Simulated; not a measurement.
Rh: single-point calculation

The run: single-point calculation of Rh (7 atoms in the cell). Method and program: DFT, PBE, plane waves, PAW.

The structure was built on a prototype by a generator; it need not be a known phase. The run did not end well. Figures and captions count atoms from 1; the log counts them from 0 in places.

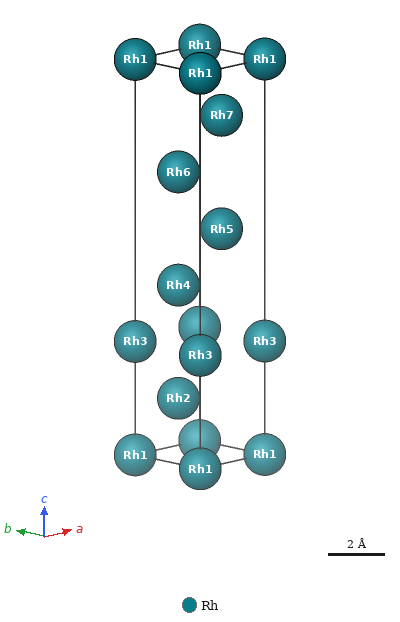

The input geometry (spheres-only view of the cell of the calculation, seen at an oblique angle; atoms are numbered from 1 in the order of the input).

Input file
```yaml
crystal:
  lattice:
    - [2.7112196126, 0.0, 0.0]
    - [-1.3556098063, 2.3479850598, 0.0]
    - [0.0, 0.0, 15.4771075429]
  atoms:
    - { symbol: Rh, position: [0.0, 0.0, -0.0003902352] }
    - { symbol: Rh, position: [0.3333333333, 0.6666666667, 0.1423079673] }
    - { symbol: Rh, position: [0.0, 0.0, 0.2864601808] }
    - { symbol: Rh, position: [0.3333333333, 0.6666666667, 0.4285714286] }
    - { symbol: Rh, position: [0.6666666667, 0.3333333333, 0.5706826763] }
    - { symbol: Rh, position: [0.3333333333, 0.6666666667, 0.7148348898] }
    - { symbol: Rh, position: [0.6666666667, 0.3333333333, 0.8575330923] }
  symmetry: { detect: false }
basis:
  ecutwfc: 420
kpoints:
  mp_grid: { grid: [18, 18, 3] }
hamiltonian:
  xc: pbe
scf:
  occupations: { method: gaussian, width: 0.1 }
output:
  forces: true
  eigenvalues: true
  stress: true
accuracy: high
```

Machine: 1 thread of Intel Xeon @ 2.50GHz (Skylake/Cascade Lake), 189 GiB of memory available, shared host.

Command:
```bash
dft run input.yaml --threads 1 --pin off --max-ram 2560MiB --backend cpu --events-out ev --progress --plain --runs-dir out
```

What the program printed
```
Engine: dft, x86_64-unknown-linux-gnu
Pseudopotentials: kind: paw
Pseudopotential: Rh, paw, valence charge 17, recommended cutoff 420 eV (normal), Rh.paw
Functional definition: PBE
  parameter kappa = 0.804
  parameter beta = 0.06672455060314922
  exchange = pbe_x(kappa = kappa, mu = beta*pi^2/3)
  correlation = pbe_c(beta = beta)
Crystal: 7 atoms, lattice volume = 98.526 Å³
Basis set: ecut = 420 eV, 1977 PW (Γ), exchange–correlation on 48×48×240 points (8 copies of the dense FFT grid, shifted against one another)
Bands: 72, of which v1, the nominal top of the filled ones, is band 60 counted from 1 (59 counted from 0)
Symmetry: 1 space group operations
k-points: 488 of 972 (time reversal used)
Non-local potential: Rh, projectors of the file, l = 0: 3, l = 1: 2, l = 2: 2, l = 3: 1
PAW form: soft (Blöchl's): semilocal exchange-correlation on the pseudo side does not see the compensation charge
PAW one-centre angular grid: Rh, 590 points (default); XC on 64 Gauss nodes
Initial density: superposition of atomic densities (neutral atoms: chi_scale 0, normalization atom), corrected by the library's trained network
Initial wavefunctions: pseudopotential atomic-orbital guess
Functional: x = pbe(κ = 0.804, μ = 0.2195149727645171), c = pbe(β = 0.06672455060314922)
SCF iter   1: F=—  HF=-44820.091171 eV  |F-HF|=—  |Δ(HF+E_count)|=         —  Δρ=7.77e-3  dr2=2.31e-1  ethr=1.77e-3  ⟨swp⟩=5.9  Hψ=113823  notcnv=0  defer=358
preconditioner: auto → Kerker (q_TF=auto, 2.816 Å⁻¹)  [metal: Δε(μ)=0.000 eV  Ē_g=6.492 eV  σ=0.100 eV  W_gap=0.00  n_scr=42 (ndim 8)  ℏωp=29.7 eV  f_vac=0.000  D(μ)=10.10/eV (n_scr^D=122)]
SCF iter   2: F=—  HF=-44820.092941 eV  |F-HF|=—  |Δ(HF+E_count)|=   1.77e-3  Δρ=3.75e-3  dr2=6.44e-2  ethr=1.94e-4  ⟨swp⟩=1.0  Hψ=40504  notcnv=0  defer=400
SCF iter   3: F=—  HF=-44820.093262 eV  |F-HF|=—  |Δ(HF+E_count)|=   3.21e-4  Δρ=5.50e-4  dr2=2.66e-3  ethr=5.41e-5  ⟨swp⟩=1.0  Hψ=33637  notcnv=0  defer=400
SCF iter   4: F=—  HF=-44820.093211 eV  |F-HF|=—  |Δ(HF+E_count)|=   5.13e-5  Δρ=1.62e-4  dr2=2.51e-4  ethr=2.24e-6  ⟨swp⟩=1.0  Hψ=33667  notcnv=0  defer=400
SCF iter   5: F=—  HF=-44820.093203 eV  |F-HF|=—  |Δ(HF+E_count)|=   7.83e-6  Δρ=6.16e-5  dr2=2.24e-5  ethr=2.11e-7  ⟨swp⟩=1.0  Hψ=33637  notcnv=0  defer=400
SCF iter   6: F=—  HF=-44820.093206 eV  |F-HF|=—  |Δ(HF+E_count)|=   3.34e-6  Δρ=1.87e-5  dr2=2.16e-7  ethr=1.88e-8  ⟨swp⟩=1.2  Hψ=33830  notcnv=0  defer=400
iter 7 met the thresholds in force, and the SCF goes on for the forces or the stress (scf.convergence.dr2_threshold)
SCF iter   7: F=-44820.093206 eV  HF=-44820.093206 eV  |F-HF|=3.68e-8  |Δ(HF+E_count)|=   6.84e-8  Δρ=4.67e-6  dr2=4.49e-8  ethr=8.40e-11  ⟨swp⟩=8.9  Hψ=122374  notcnv=0
```

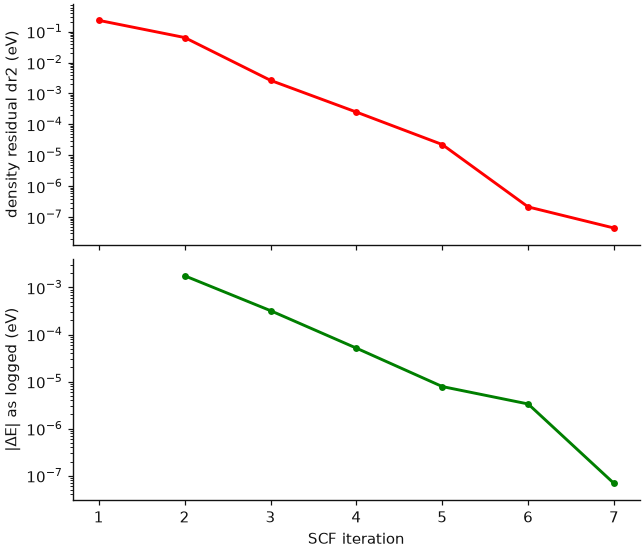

Convergence of the self-consistent field: density residual dr2 and size of the energy change against the SCF iteration. The run ended after 7 iterations.

What the run reported

```json
{"quantity": "outcome", "value": "stopped at the time limit"}
{"quantity": "space group (tolerance 0.01 Å)", "value": "P-3m1 (164)"}
{"quantity": "wall time", "value": "6.5 min"}
{"quantity": "peak memory", "value": "2.2 GiB"}
```

Settings chosen away from the usual ones: crystal.symmetry set to {"detect": false}; accuracy set to high. The run was cut off by its time limit, so the output is incomplete.
